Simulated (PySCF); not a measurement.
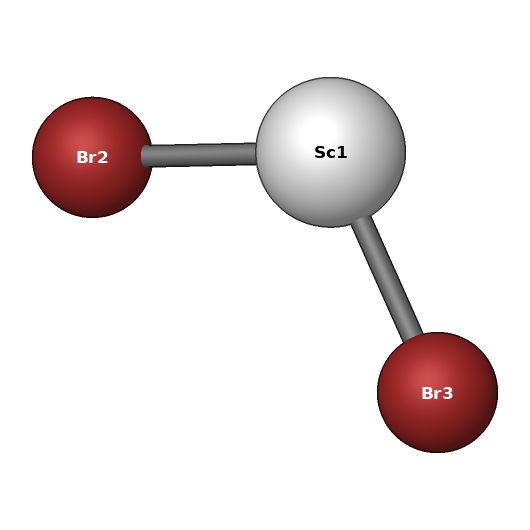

The questions are on atomic polar tensor charges. Charge +1, singlet. The geometry was computed by an optimisation with PBE0/def2-SVP. Method: RKS-based PBE0, Sc def2-SVP, Br def2-SVP; non-relativistic; density fitting (PySCF 2.14.0).

List the atomic polar tensor charges.

| atom | value (e) |
| --- | --- |
| Sc1 | 1.76 |
| Br2 | −0.38 |
| Br3 | −0.38 |

The search tried a few shapes and spins; others may lie lower.

Cost: the PySCF run behind this (3 atoms in its input) needed 23 s (wall time) on 4 threads (processor not recorded).
